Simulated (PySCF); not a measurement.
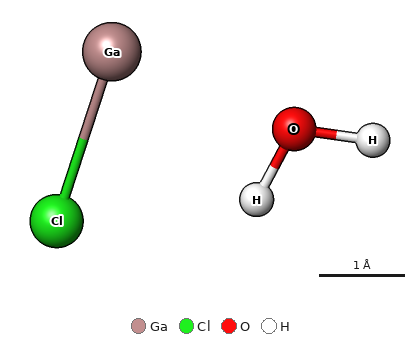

*The starting structure (ball-and-stick view, seen at a tilt). Sticks mark near contacts.*

Bond lengths as drawn: Cl–Ga 2.23 Å and H–O 0.95 to 0.98 Å.

**Run report: GaH₂ClO, geometry relaxation**

- system: GaH₂ClO
- method: PBE0-D3(BJ)/def2-SVPD geometry optimisation, gas phase (PySCF 2.14.0)

## Output
```
step   0  E = -2460.64093938  max force = 0.020485
step   1  E = -2460.64323593  max force = 0.006017
step   2  E = -2460.64346745  max force = 0.002188
step   3  E = -2460.64365695  max force = 0.001054
step   4  E = -2460.64366941  max force = 0.000440
step   5  E = -2460.64367406  max force = 0.000153
optimisation converged
```

## Trajectory as extended XYZ (Å, eV, eV/Å), 6 frames, from step=0 to step=5
```
5
Properties=species:S:1:pos:R:3:forces:R:3 step=0 energy=-66957.45046
Ga    0.0789   -0.2521   -0.0388   -0.5326   0.7029   0.6141
Cl    1.2783   -1.9144   -0.9197    0.4442  -0.5987  -0.4312
O    -0.0781    0.3638   -2.3779    0.6396  -1.0534   0.2688
H    -0.2415    0.8391   -3.1828   -0.1905   0.4502  -0.5122
H     0.4809   -0.4129   -2.6025   -0.3607   0.4989   0.0605
5
Properties=species:S:1:pos:R:3:forces:R:3 step=1 energy=-66957.51295
Ga    0.0370   -0.1950    0.0314    0.1636  -0.1943  -0.2741
Cl    1.2869   -1.9251   -0.9532   -0.1084   0.1222   0.1642
O    -0.0275    0.2810   -2.3822   -0.1974   0.3094  -0.0279
H    -0.2595    0.8829   -3.0971    0.0146  -0.0599   0.1178
H     0.4981   -0.4438   -2.7388    0.1277  -0.1773   0.0201
5
Properties=species:S:1:pos:R:3:forces:R:3 step=2 energy=-66957.51925
Ga    0.0469   -0.1928   -0.0458    0.0220  -0.0433   0.1054
Cl    1.2997   -1.9569   -0.9213   -0.0729   0.1125  -0.0328
O    -0.0471    0.3088   -2.3650    0.0607  -0.1038  -0.0608
H    -0.2643    0.8881   -3.0997   -0.0179   0.0360   0.0149
H     0.4885   -0.4322   -2.6855    0.0081  -0.0014  -0.0267
5
Properties=species:S:1:pos:R:3:forces:R:3 step=3 energy=-66957.52441
Ga    0.0468   -0.1953   -0.0151    0.0402  -0.0502  -0.0330
Cl    1.2886   -1.9392   -0.9368   -0.0419   0.0542   0.0220
O    -0.0382    0.2944   -2.3720    0.0093  -0.0279  -0.0137
H    -0.2649    0.8873   -3.0930    0.0010   0.0032   0.0134
H     0.4970   -0.4399   -2.7079   -0.0087   0.0207   0.0113
5
Properties=species:S:1:pos:R:3:forces:R:3 step=4 energy=-66957.52475
Ga    0.0493   -0.1955   -0.0172    0.0193  -0.0226  -0.0135
Cl    1.2850   -1.9367   -0.9393   -0.0149   0.0159   0.0128
O    -0.0373    0.2909   -2.3698   -0.0063  -0.0041  -0.0105
H    -0.2660    0.8878   -3.0867    0.0013   0.0053   0.0078
H     0.4989   -0.4404   -2.7094    0.0006   0.0055   0.0033
5
Properties=species:S:1:pos:R:3:forces:R:3 step=5 energy=-66957.52487
Ga    0.0532   -0.1971   -0.0182    0.0028  -0.0009   0.0016
Cl    1.2829   -1.9380   -0.9391    0.0012  -0.0052   0.0002
O    -0.0386    0.2901   -2.3698   -0.0078  -0.0051   0.0042
H    -0.2676    0.8913   -3.0829    0.0045   0.0045  -0.0012
H     0.4989   -0.4388   -2.7121   -0.0007   0.0067  -0.0048
```

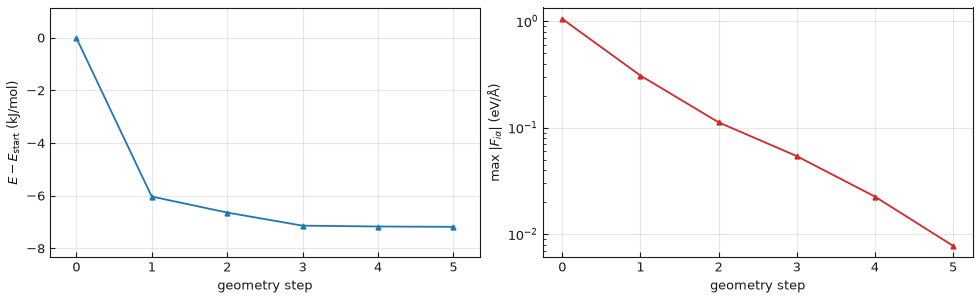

*Progress of the relaxation, step by step (steps are counted from 0).*

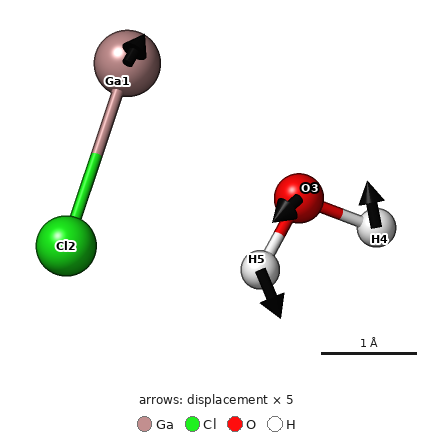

*The starting structure with the displacements as black arrows, magnified 5 times (ball-and-stick view, seen at a tilt). The two geometries are laid on each other by the best rigid fit.*

After 5 geometry steps the energy has fallen by 7.18 kJ/mol. The largest force component goes from 1.1 to 0.0078 eV/Å. The largest move after the best rigid fit is that of H5, 0.11 Å. By element the largest moves are H 0.11 Å, O 0.09 Å, Ga 0.08 Å, Cl 0.01 Å. Among the contacts that change: Ga1–Cl2 2.231 → 2.322 Å, O3–H5 0.983 → 0.968 Å, O3–H4 0.949 → 0.960 Å. Among the angles that change: H4–O3–H5 107.5° → 109.9°. (Atoms are counted from 1 in the order of the input.)

This output came from the following input.

## Input
```
{"job": {"xc": "PBE0", "basis": "def2-SVPD", "d3": "d3bj", "grid": 2, "kind": "geom", "shake": 0.01}, "charge": 0, "multiplicity": 1, "parts": [{"atoms": "0-0", "charge": 1, "multiplicity": 1}, {"atoms": "1-1", "charge": -1, "multiplicity": 1}, {"atoms": "2-4", "charge": 0, "multiplicity": 1}]}
Ga     0.078863    -0.252130    -0.038760
Cl     1.278282    -1.914384    -0.919695
O     -0.078071     0.363842    -2.377943
H     -0.241550     0.839060    -3.182765
H      0.480884    -0.412901    -2.602451
```

The first line tells a small driver script what to run in PySCF; the rest is the geometry in Å.

Launched with:
```bash
OMP_NUM_THREADS=1 python <driver script> task.json out
```

## Results in brief

```csv
quantity,value
outcome,converged
total energy,−2460.643674 hartree
dipole moment,3.77 D
point group,C1
hardware,"1 CPU thread, shared host"
wall time,17 s
peak memory,0.45 GiB
```

Hardware used: one thread of Arm Neoverse V2. The machine was shared with other jobs.
